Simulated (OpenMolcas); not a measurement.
# Single-point calculation of GaHCl$_{2}$O (part 1 of 2)

The run: single-point calculation of GaHCl$_{2}$O, SMILES [OH][Ga]([Cl])[Cl]. Method and program: CASPT2/ANO-S-VDZ (OpenMolcas 26.06).

The geometry comes from this level: PBE0-D4/def2-TZVP.

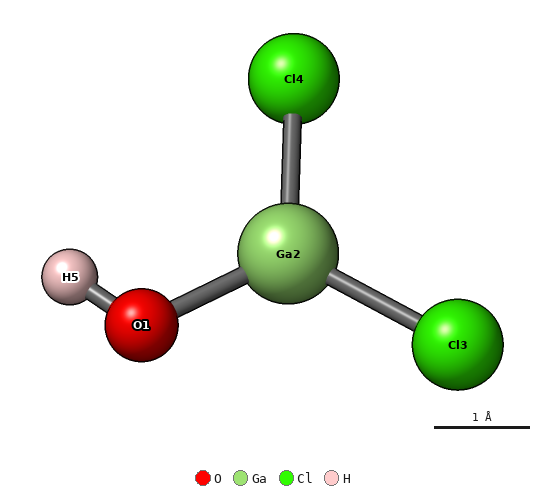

**Figure 1.** The structure as given in the input (ball-and-stick view, seen at a tilt; atoms are numbered from 1 in the order of the input). Sticks mark near contacts. Bond lengths as drawn: Cl–Ga 2.11 to 2.12 Å, Ga–O 1.76 Å and H–O 0.96 Å.

Input file:
```
* Cl2GaHO CASPT2
&GATEWAY
XBAS
O.ANO-S-VDZ
Ga.ANO-S-VDZ
Cl.ANO-S-VDZ
H.ANO-S-VDZ
End of Basis
ZMAT
O1
Ga2 1 1.764541
Cl3 2 2.10925 1 118.78964
Cl4 2 2.123422 1 120.6351 3 179.99113
H5 1 0.96102 2 112.91861 3 179.95048
End of ZMAT
RICD
&SEWARD
&RASSCF
FILEORB=$CurrDir/step2.RasOrb
SPIN=1
NACTEL=6 0 0
INACTIVE=34
RAS2=6
ORBLISTING=Nothing
&CASPT2
IPEA=0.25
IMAGINARY=0.2
```

Run on 1 thread of Intel Xeon (Granite Rapids), 64 GiB of memory available, shared host.

Run as:
```bash
export MOLCAS_MEM=1860
pymolcas step10.inp > step10.log
```

Log:
```
--- Start Module: gateway ---

                                              &GATEWAY

                       available to each process: 1.9 GB of memory, 1 thread

++    Symmetry information:
      ---------------------

                    Character Table for C1

                             E
                    a        1  x, y, xy, Rz, z, xz, Ry, yz, Rx, I
--

++    Basis set information:
      ----------------------

      Basis set label: O.ANO-S...3S2P.

      Electronic valence basis set:
      ------------------
      Associated Effective Charge   8.000000 au
      Associated Actual Charge      8.000000 au
      Nuclear Model: Point charge

      Shell  nPrim  nBasis  Cartesian Spherical Contaminant
         s      10       3        X
         p       6       2        X

      Basis set label: GA.ANO-S...5S4P1D.

      Electronic valence basis set:
      ------------------
      Associated Effective Charge  31.000000 au
      Associated Actual Charge     31.000000 au
      Nuclear Model: Point charge

      Shell  nPrim  nBasis  Cartesian Spherical Contaminant
         s      17       5        X
         p      15       4        X
         d       9       1                 X

      Basis set label: CL.ANO-S...4S3P.

      Electronic valence basis set:
      ------------------
      Associated Effective Charge  17.000000 au
      Associated Actual Charge     17.000000 au
      Nuclear Model: Point charge

      Shell  nPrim  nBasis  Cartesian Spherical Contaminant
         s      13       4        X
         p      10       3        X

      Basis set label: H.ANO-S...2S.

      Electronic valence basis set:
      ------------------
      Associated Effective Charge   1.000000 au
      Associated Actual Charge      1.000000 au
      Nuclear Model: Point charge

      Shell  nPrim  nBasis  Cartesian Spherical Contaminant
         s       7       2        X
--

++    Molecular structure info:
      -------------------------

                    ************************************************
                    **** Cartesian Coordinates / bohr, angstrom ****
                    ************************************************

     Center  Label                x              y              z                     x              y              z
        1      O1               0.000000       0.000000       0.000000              0.000000       0.000000       0.000000
        2      GA2              0.000000       0.000000       3.334499              0.000000       0.000000       1.764541
        3      CL3              3.493222       0.000000       5.254092              1.848534       0.000000       2.780346
        4      CL4             -3.452635       0.000535       5.379238             -1.827056       0.000283       2.846570
        5      H5              -1.672702      -0.001446      -0.707218             -0.885156      -0.000765      -0.374243

                    ***************************************
                    *    InterNuclear Distances / bohr    *
                    ***************************************

               1 O1            2 GA2           3 CL3           4 CL4           5 H5
    1 O1       0.000000
    2 GA2      3.334499        0.000000
    3 CL3      6.309365        3.985905        0.000000
    4 CL4      6.391940        4.012686        6.946985        0.000000
    5 H5       1.816065        4.374175        7.888218        6.341381        0.000000

                    *******************************************
                    *    InterNuclear Distances / angstrom    *
                    *******************************************

               1 O1            2 GA2           3 CL3           4 CL4           5 H5
    1 O1       0.000000
    2 GA2      1.764541        0.000000
    3 CL3      3.338772        2.109250        0.000000
    4 CL4      3.382469        2.123422        3.676186        0.000000
    5 H5       0.961020        2.314714        4.174265        3.355714        0.000000
--

            Nuclear Potential Energy            438.68429693 au

--- Stop Module: gateway /rc=_RC_ALL_IS_WELL_ ---

--- Start Module: seward ---

                                              &SEWARD

                       available to each process: 1.9 GB of memory, 1 thread

               SEWARD will generate:
                  Multipole Moment integrals up to order  2
                  Kinetic Energy integrals
                  Nuclear Attraction integrals (point charge)
                  One-Electron Hamiltonian integrals
                  Velocity integrals
                  Orbital angular momentum around ( -0.0017   0.0001   3.8556 )
                  Velocity quadrupole around ( -0.0017   0.0001   3.8556 )
                  RI decomposed two-electron repulsion integrals stored Cholesky style
                   - acCD auxiliary basis
                   - CD Threshold:   1.00E-04

                   Integrals are discarded if absolute value <: 1.00E-14
                   Integral cutoff threshold is set to       <: 1.00E-16

            Nuclear Potential Energy            438.68429693 au

      Basis set specifications :
      Symmetry species         a
      Basis functions           59

--- Stop Module: seward /rc=_RC_ALL_IS_WELL_ ---

--- Start Module: rasscf ---

                                              &RASSCF

                       available to each process: 1.9 GB of memory, 1 thread

      Header of the ONEINT file:
      --------------------------

      OrdInt status: non-squared

      Cartesian coordinates in angstrom:
      -----------------------------------------------------
      No.  Label        X            Y            Z
      -----------------------------------------------------
       1   O1         0.00000000   0.00000000   0.00000000
       2   GA2        0.00000000   0.00000000   1.76454100
       3   CL3        1.84853357   0.00000000   2.78034571
       4   CL4       -1.82705601   0.00028285   2.84657022
       5   H5        -0.88515576  -0.00076503  -0.37424342
      -----------------------------------------------------
      Nuclear repulsion energy =  438.68429693

++    Wave function specifications:
      -----------------------------

      Number of closed shell electrons          68
      Number of electrons in active shells       6
      Max number of holes in RAS1 space          0
      Max nr of electrons in RAS3 space          0
      Number of inactive orbitals               34
      Number of active orbitals                  6
      Number of secondary orbitals              19
      Spin quantum number                      0.0
      State symmetry                             1
--

++    Orbital specifications:
      -----------------------

      Symmetry species                           1
                                                 a
      Frozen orbitals                            0
      Inactive orbitals                         34
      Active orbitals                            6
      RAS1 orbitals                              0
      RAS2 orbitals                              6
      RAS3 orbitals                              0
      Secondary orbitals                        19
      Deleted orbitals                           0
      Number of basis functions                 59
--

++    CI expansion specifications:
      ----------------------------

      Number of CSFs                           175
      Number of spin combinations              210
      Number of determinants                   400
      Number of root(s) required                 1
      Root chosen for geometry opt.              1
      CI root used                               1

      highest root included in the CI            1
      max. size of the explicit Hamiltonian    175
--

++    Optimization specifications:
      ----------------------------

      RASSCF algorithm: LK RI/DF
      Maximum number of macro iterations       200
      Maximum number of SX iterations          100
      Threshold for RASSCF energy            1.000E-08
      Threshold for max MO rotation          1.000E-01
      Threshold for max BLB element          1.000E-04
      Level shift parameter                  5.000E-01
      Make Quasi-Newton update
--

      The MO-coefficients are taken from the file:
      step2.RasOrb
      Title: RASSCF average (pseudo-natural) orbitals

      Total molecular charge    0.00

      ************************************************************************************************************************
      *                                            Wave function control section                                             *
      ************************************************************************************************************************

                                         RASSCF iterations: Energy and convergence statistics
                                         ----------------------------------------------------

          iter iter root      energy       change     param      element    value   shift minimum  type update hh:mm:ss
 Nr of preliminary CI iterations:   1
      Total energies have been shifted. Add                -2000.00 au
        1   1    4    1  -917.89609737    0.00E+00   2.27E-06   26  39 1  1.12E-06   0.00   0.00    SX    NO    0:00:00
        2   1    3    1  -917.89609737   -3.77E-11   1.19E-06   26  39 1  5.45E-07   0.00   0.00    SX    NO    0:00:00
        3   1    3    1  -917.89609737   -3.64E-12   6.34E-07   35  44 1 -2.76E-07   0.00   0.00    SX    NO    0:00:00
        4   1    2    1  -917.89609737    5.00E-12   3.68E-07   35  44 1 -1.53E-07   0.00   0.00    SX    NO    0:00:00
      Convergence after  4 iterations
        5   1    2    1  -917.89609737   -5.00E-12   3.68E-07   26  44 1 -7.49E-08   0.00   0.00    SX    NO    0:00:00

      ************************************************************************************************************************
                                                      Wave function printout:
                       occupation of active orbitals, and spin coupling of open shells (u,d: Spin up or down)
      ************************************************************************************************************************

      Note: transformation to natural orbitals
      has been made, which may change the order of the CSFs.

      printout of CI-coefficients larger than  0.05 for root  1
      energy=   -2917.896097
      conf/sym  111111     Coeff  Weight
             1  222000  -0.97787 0.95623
            11  220200   0.07654 0.00586
            20  2udu0d  -0.05440 0.00296
            24  u2dud0  -0.07177 0.00515
            34  202002   0.08337 0.00695
            39  ud20ud   0.05312 0.00282
            43  022020   0.08602 0.00740
            48  2uud0d  -0.05137 0.00264
            50  u2udd0  -0.06949 0.00483
```

The OpenMolcas run behind this (5 atoms in its input) took 2.7 s of wall time on one thread of Intel Xeon 6975P-C (Granite Rapids). The machine was shared with other jobs.
